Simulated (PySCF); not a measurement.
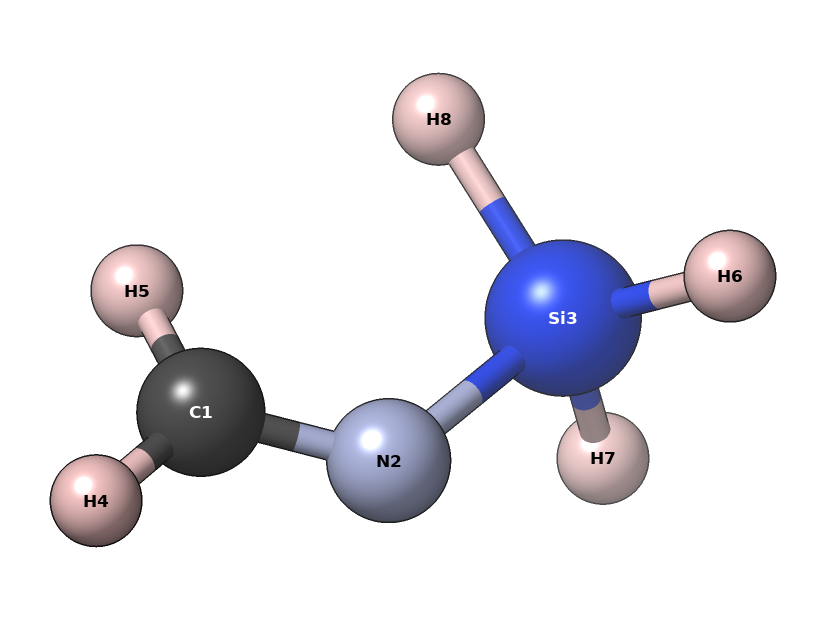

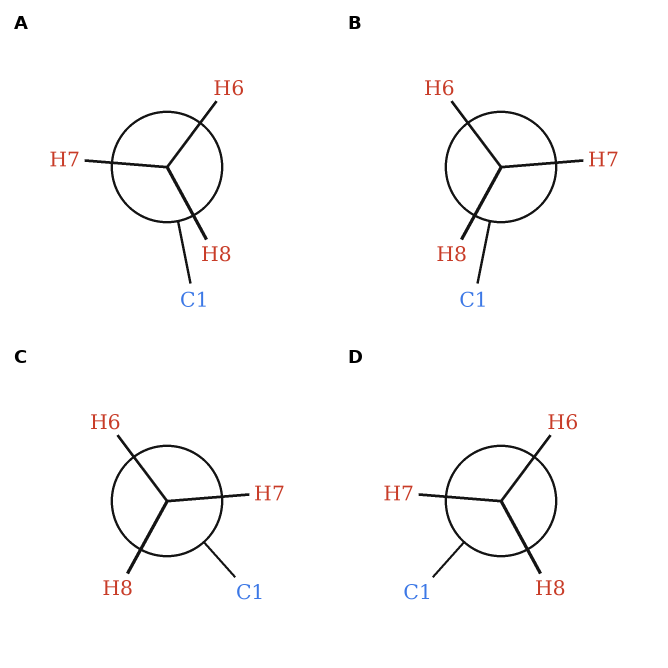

Depth is shown by fading: the farther an atom, the more it takes the colour of the background. Bonds that would overlap in a projection are set slightly apart. Geometry: a distorted geometry made from a computed GFN2-xTB structure, not a minimum.

> Which Newman projection shows the view along Si3–N2, with Si3 in front?

A. The torsion angle H6–Si3–N2–C1 is 125°, anticlinal.

Time and hardware: the PBE0/pcSseg-1 NMR shielding run behind this (8 atoms in its input) took 6.6 s of wall time on one thread (processor not recorded).
